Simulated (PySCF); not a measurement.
Saddle-point search, with input and output: C3H8OSSi

- system: C3H8OSSi
- method: PBE0-D3(BJ)/def2-SVP saddle search from the GFN2-xTB point and Hessian, gas phase (PySCF 2.14.0)

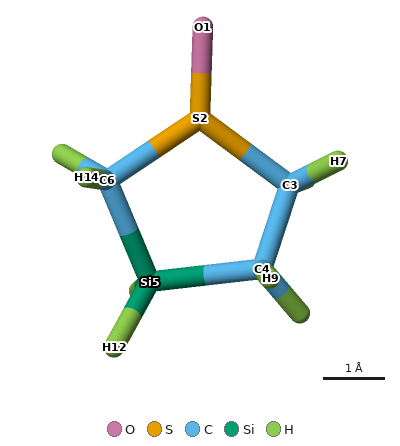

Figure 1. The structure as given in the input (stick view, seen at a tilt; atoms are numbered from 1 in the order of the input). Bond lengths as drawn: C–C 1.50 Å, C–H 1.08 to 1.09 Å, C–S 1.85 to 1.87 Å, C–Si 1.90 to 1.92 Å, H–Si 1.46 Å and O–S 1.51 Å.

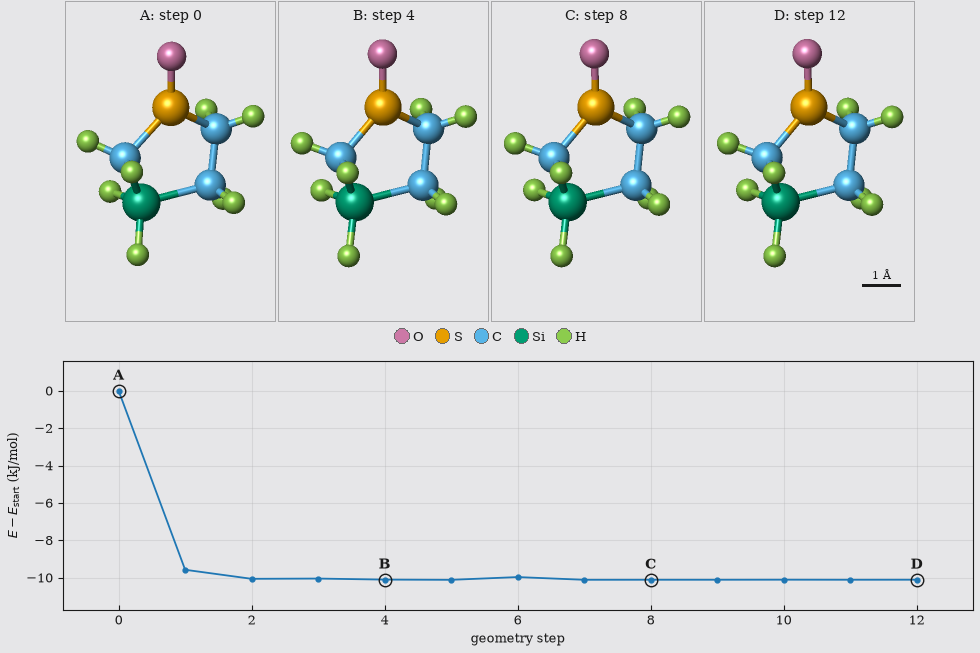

Figure 2. Frames of the saddle-point search (ball-and-stick view, seen at a tilt) above the curves, on which the letters mark them (steps are counted from 0).

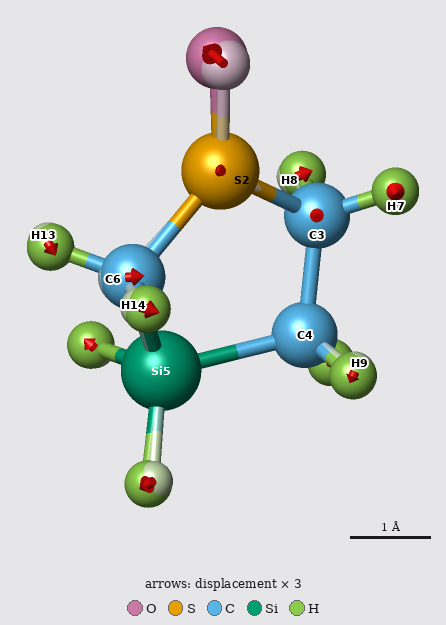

Figure 3. Start (faint) and end (solid) with the displacements as red arrows, magnified 3 times (ball-and-stick view, seen at a tilt). The two geometries are laid on each other by the best rigid fit. After 12 geometry steps the energy has fallen by 10.1 kJ/mol. The largest force component goes from 1.3 to 0.012 eV/Å. The atom that moves furthest after the best rigid fit is O1 (0.19 Å). Largest moves by element: O 0.19 Å, H 0.09 Å, C 0.08 Å, S 0.04 Å, Si 0.02 Å. Distances before and after: S2–C6 1.845 → 1.794 Å, S2–C3 1.868 → 1.821 Å, Si5–H11 1.463 → 1.491 Å, C4–Si5 1.917 → 1.899 Å. Among the angles that change: Si5–C6–H13 115.2° → 110.9°, S2–C6–H14 108.9° → 112.7°, H11–Si5–H12 113.8° → 110.3°. (Atoms are counted from 1 in the order of the input.)

The input that produced these results follows, with the program's output.

## The input
```
{"job": {"xc": "PBE0", "basis": "def2-SVP", "kind": "refine"}, "charge": 0, "multiplicity": 1}
O     -1.285456    -2.769847     0.114994
S     -0.611823    -1.415636     0.052876
C     -1.510338     0.219430    -0.045595
C     -0.480177     1.258310     0.303881
Si     1.238141     0.711573    -0.347274
C      1.212652    -1.139416     0.073224
H     -2.337356     0.146959     0.656889
H     -1.890890     0.320325    -1.060518
H     -0.428751     1.372253     1.387134
H     -0.778446     2.221121    -0.108802
H      1.330147     0.887199    -1.796658
H      2.300946     1.384872     0.396314
H      1.643063    -1.790443    -0.679567
H      1.598287    -1.406700     1.053103
```

The first line tells a small driver script what to run in PySCF; the rest is the geometry in Å.

Launched with:
```bash
OMP_NUM_THREADS=1 python <driver script> task.json out
```

## Output
```
step      E/eV     max force
  0    -23975.70697   1.3748
  1    -23975.80624   0.2157
  2    -23975.81126   0.1067
  3    -23975.81112   0.0934
  4    -23975.81170   0.0542
  5    -23975.81182   0.0736
  6    -23975.81029   0.1258
  7    -23975.81180   0.0365
  8    -23975.81178   0.0317
  9    -23975.81178   0.0224
 10    -23975.81175   0.0170
 11    -23975.81178   0.0163
 12    -23975.81176   0.0124
```

## Trajectory as extended XYZ (Å, eV, eV/Å), 8 of the 13 frames kept, from step=0 to step=12
```
14
Properties=species:S:1:pos:R:3:forces:R:3 step=0 energy=-23975.70697
O    -1.2855   -2.7698    0.1150   -0.3090  -0.5570  -0.0230
S    -0.6118   -1.4156    0.0529    0.5210   0.9310   0.0350
C    -1.5103    0.2194   -0.0456    0.7820  -0.8400  -0.1180
C    -0.4802    1.2583    0.3039    0.2390  -0.2270  -0.1590
Si    1.2381    0.7116   -0.3473   -0.6640  -0.4250   0.4510
C     1.2127   -1.1394    0.0732   -1.3020   0.4370   0.0620
H    -2.3374    0.1470    0.6569   -0.3060  -0.0600   0.2710
H    -1.8909    0.3203   -1.0605   -0.2340   0.1020  -0.3220
H    -0.4288    1.3723    1.3871    0.1530   0.0390   0.3680
H    -0.7784    2.2211   -0.1088   -0.0070   0.4200  -0.2030
H     1.3301    0.8872   -1.7967    0.1260   0.1220  -0.5080
H     2.3009    1.3849    0.3963    0.4740   0.3390   0.1560
H     1.6431   -1.7904   -0.6796    0.2380  -0.2270  -0.4670
H     1.5983   -1.4067    1.0531    0.2890  -0.0530   0.4580
14
Properties=species:S:1:pos:R:3:forces:R:3 step=2 energy=-23975.81126
O    -1.3166   -2.7672   -0.0017    0.0270   0.0500   0.0090
S    -0.6095   -1.4136    0.0260   -0.0440  -0.0840  -0.0490
C    -1.4897    0.1768   -0.0278   -0.0280   0.0460   0.0200
C    -0.4745    1.2616    0.2973   -0.0070  -0.0200   0.0180
Si    1.2279    0.7070   -0.3342   -0.0190  -0.0120  -0.0310
C     1.1581   -1.1333    0.1146    0.0210  -0.0080   0.0270
H    -2.3053    0.1077    0.7088    0.0060   0.0020  -0.0100
H    -1.9365    0.3089   -1.0263    0.0120  -0.0140   0.0150
H    -0.3951    1.4003    1.3876    0.0020  -0.0050  -0.0110
H    -0.7829    2.2240   -0.1393    0.0120  -0.0020  -0.0030
H     1.3535    0.8535   -1.8127    0.0130   0.0120   0.0060
H     2.3436    1.4116    0.3600    0.0160   0.0100  -0.0050
H     1.6500   -1.7498   -0.6555   -0.0070   0.0240   0.0100
H     1.5768   -1.3875    1.1033   -0.0020   0.0010   0.0020
14
Properties=species:S:1:pos:R:3:forces:R:3 step=3 energy=-23975.81112
O    -1.3172   -2.7697   -0.0289   -0.0060  -0.0180   0.0110
S    -0.6119   -1.4179    0.0220    0.0330   0.0730  -0.0480
C    -1.4952    0.1775   -0.0164    0.0330  -0.0540   0.0140
C    -0.4758    1.2625    0.2914   -0.0010   0.0080  -0.0060
Si    1.2282    0.7045   -0.3340    0.0060  -0.0020   0.0100
C     1.1581   -1.1340    0.1191   -0.0510   0.0110  -0.0040
H    -2.2993    0.1063    0.7317   -0.0090   0.0150  -0.0010
H    -1.9543    0.3003   -1.0093   -0.0030   0.0120   0.0010
H    -0.3927    1.4181    1.3789   -0.0060  -0.0020  -0.0070
H    -0.7794    2.2193   -0.1612   -0.0010  -0.0090   0.0170
H     1.3721    0.8563   -1.8100   -0.0110  -0.0080  -0.0020
H     2.3423    1.4104    0.3644   -0.0060   0.0040   0.0000
H     1.6518   -1.7419   -0.6550    0.0080  -0.0260   0.0010
H     1.5734   -1.3917    1.1074    0.0140  -0.0020   0.0150
14
Properties=species:S:1:pos:R:3:forces:R:3 step=5 energy=-23975.81182
O    -1.3131   -2.7671   -0.0449    0.0130   0.0260   0.0150
S    -0.6097   -1.4137    0.0171   -0.0160  -0.0450  -0.0560
C    -1.4922    0.1782   -0.0213   -0.0010   0.0120   0.0120
C    -0.4727    1.2597    0.2986    0.0020  -0.0100  -0.0010
Si    1.2263    0.7036   -0.3405    0.0000   0.0010   0.0040
C     1.1578   -1.1314    0.1272   -0.0020   0.0230   0.0290
H    -2.3025    0.1088    0.7204   -0.0020  -0.0010   0.0030
H    -1.9451    0.3103   -1.0164    0.0070  -0.0050   0.0030
H    -0.3860    1.3968    1.3881    0.0000   0.0030   0.0060
H    -0.7795    2.2232   -0.1357   -0.0020   0.0080  -0.0030
H     1.3482    0.8404   -1.8198    0.0010   0.0000  -0.0020
H     2.3447    1.4196    0.3402    0.0010  -0.0020  -0.0020
H     1.6574   -1.7502   -0.6347   -0.0030  -0.0070  -0.0080
H     1.5664   -1.3781    1.1219    0.0010  -0.0040   0.0000
14
Properties=species:S:1:pos:R:3:forces:R:3 step=7 energy=-23975.81180
O    -1.3098   -2.7673   -0.0634   -0.0080  -0.0120   0.0070
S    -0.6096   -1.4142    0.0141    0.0090   0.0150  -0.0320
C    -1.4925    0.1784   -0.0176    0.0010  -0.0030   0.0120
C    -0.4723    1.2604    0.2984    0.0010   0.0030   0.0010
Si    1.2263    0.7028   -0.3406    0.0000   0.0000  -0.0020
C     1.1575   -1.1304    0.1316    0.0020  -0.0010   0.0090
H    -2.2997    0.1083    0.7274   -0.0040   0.0020   0.0000
H    -1.9488    0.3099   -1.0108   -0.0010   0.0000  -0.0030
H    -0.3847    1.4022    1.3874   -0.0010  -0.0010   0.0010
H    -0.7794    2.2226   -0.1391    0.0000  -0.0020   0.0020
H     1.3465    0.8342   -1.8206    0.0000   0.0010   0.0000
H     2.3459    1.4215    0.3352   -0.0010  -0.0010   0.0020
H     1.6580   -1.7501   -0.6293   -0.0010  -0.0010   0.0000
H     1.5626   -1.3781    1.1273    0.0040  -0.0010   0.0030
14
Properties=species:S:1:pos:R:3:forces:R:3 step=9 energy=-23975.81178
O    -1.3096   -2.7671   -0.0669    0.0010   0.0020   0.0050
S    -0.6092   -1.4139    0.0139   -0.0010  -0.0040  -0.0220
C    -1.4925    0.1784   -0.0172    0.0000   0.0010   0.0060
C    -0.4721    1.2604    0.2988    0.0000   0.0010   0.0000
Si    1.2261    0.7025   -0.3411    0.0000   0.0010   0.0010
C     1.1579   -1.1303    0.1327    0.0000   0.0010   0.0060
H    -2.2999    0.1086    0.7277   -0.0010   0.0000   0.0000
H    -1.9488    0.3102   -1.0105    0.0010  -0.0010   0.0000
H    -0.3843    1.4019    1.3877    0.0000  -0.0010   0.0010
H    -0.7794    2.2227   -0.1384    0.0000   0.0000   0.0010
H     1.3449    0.8328   -1.8213    0.0000   0.0010   0.0010
H     2.3459    1.4220    0.3336    0.0000   0.0000   0.0010
H     1.6584   -1.7507   -0.6276   -0.0010   0.0000   0.0000
H     1.5626   -1.3775    1.1288    0.0010   0.0000   0.0010
14
Properties=species:S:1:pos:R:3:forces:R:3 step=10 energy=-23975.81175
O    -1.3088   -2.7670   -0.0721   -0.0030  -0.0050   0.0030
S    -0.6092   -1.4138    0.0129    0.0040   0.0070  -0.0150
C    -1.4923    0.1788   -0.0171    0.0000  -0.0030   0.0060
C    -0.4717    1.2603    0.2997    0.0000   0.0020   0.0000
Si    1.2259    0.7023   -0.3417   -0.0010  -0.0010  -0.0010
C     1.1577   -1.1297    0.1344    0.0020  -0.0020   0.0040
H    -2.2998    0.1085    0.7276   -0.0020   0.0010   0.0000
H    -1.9482    0.3111   -1.0105   -0.0010   0.0000  -0.0020
H    -0.3832    1.4004    1.3888   -0.0010   0.0000   0.0010
H    -0.7792    2.2231   -0.1362    0.0000  -0.0010   0.0010
H     1.3419    0.8297   -1.8225    0.0010   0.0020   0.0020
H     2.3466    1.4234    0.3296   -0.0010  -0.0010   0.0020
H     1.6593   -1.7510   -0.6245   -0.0010   0.0010   0.0000
H     1.5609   -1.3760    1.1314    0.0020  -0.0010   0.0000
14
Properties=species:S:1:pos:R:3:forces:R:3 step=12 energy=-23975.81176
O    -1.3091   -2.7670   -0.0702    0.0010   0.0010   0.0020
S    -0.6091   -1.4137    0.0135   -0.0010  -0.0030  -0.0120
C    -1.4924    0.1786   -0.0171    0.0000   0.0010   0.0030
C    -0.4719    1.2604    0.2993    0.0000   0.0000   0.0010
Si    1.2259    0.7023   -0.3415    0.0000   0.0010   0.0010
C     1.1579   -1.1300    0.1338    0.0000   0.0010   0.0030
H    -2.2999    0.1087    0.7277    0.0000   0.0000   0.0000
H    -1.9485    0.3107   -1.0105    0.0010  -0.0010   0.0000
H    -0.3837    1.4012    1.3883    0.0000  -0.0010   0.0010
H    -0.7793    2.2229   -0.1372    0.0000   0.0000   0.0010
H     1.3431    0.8311   -1.8220    0.0000   0.0010   0.0010
H     2.3462    1.4227    0.3313    0.0000   0.0000   0.0020
H     1.6589   -1.7510   -0.6258    0.0000   0.0000  -0.0010
H     1.5619   -1.3767    1.1303    0.0010   0.0000   0.0000
```

## Summary

| quantity | value |
| --- | --- |
| outcome | converged |
| total energy | −881.094838 hartree |
| hardware | 1 CPU thread, shared host |
| wall time | 1.9 min |
| peak memory | 0.62 GiB |

Hardware used: one thread of Intel Xeon Platinum 8488C. The machine was shared with other jobs.
